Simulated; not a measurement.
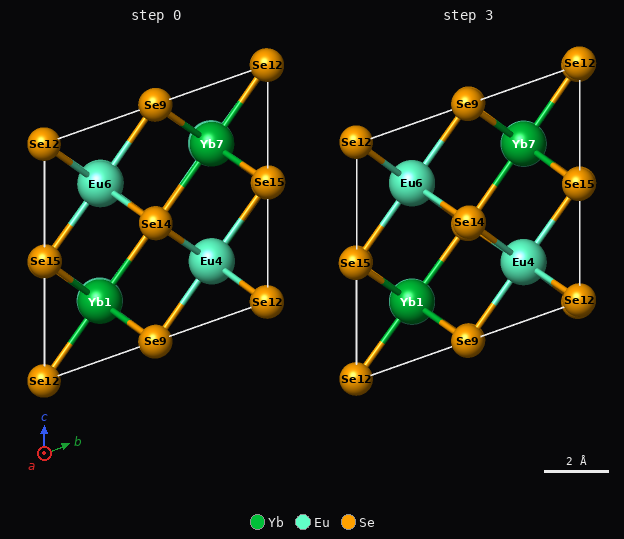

The structure of solid Yb3Eu5Se8 (a generated structure, set up in P1) before (left) and after (right) a relaxation, at one scale.

The picture is a ball-and-stick view of the cell of the calculation, reduced to other axes, seen along the a axis. Lengths and directions refer to the drawn axes.

Level of theory: DFT PBE+U, scalar-relativistic, plane waves, PAW. Settings: plane-wave cutoff 420 eV; k-point mesh 4 × 4 × 4; occupations gaussian; smearing width 0.02 eV; U Eu 6.0, Yb 6.0 eV; collinear spin; cell and atoms relaxed; force threshold 0.03 eV/Å; at most 45 steps.

Summarise the run.

The energy falls by 9.1 meV per atom in 2 accepted moves (3 points after the start). The largest force component goes from 0.5 to 0.01 eV/Å. The pressure goes from 0.16 to 0.05 GPa. The SCF was repeated once at an unchanged geometry on a basis and grid sized afresh for the cell, which shifted the energy by less than 0.05 meV per atom at most. A Se atom moves most relative to the cell: 0.10 Å along [0 −3 −2]. By element the largest moves are Se 0.10 Å, Eu 0.06 Å, Yb 0.03 Å. The volume changes by −0.1 %, with a 8.669 → 8.665 Å (−0.1 %), b 8.669 → 8.667 Å (0.0 %), c 8.669 → 8.668 Å (0.0 %). Near-neighbour distances that change, for instance: Eu–Se 3.003 → 3.109 Å, Se–Yb 3.117 → 3.025 Å, Eu–Se 3.024 → 3.108 Å, Se–Yb 3.090 → 3.024 Å. Bond angles that change, for instance: Se–Yb–Se 91.7° → 88.5°, Eu–Se–Eu 92.4° → 89.2°, Se–Yb–Se 88.7° → 91.6°. The run took 9.7 min on 8 threads of Intel(R) Xeon(R) Platinum 8488C (Sapphire Rapids), with other jobs on the host, peak memory 7.5 GiB.
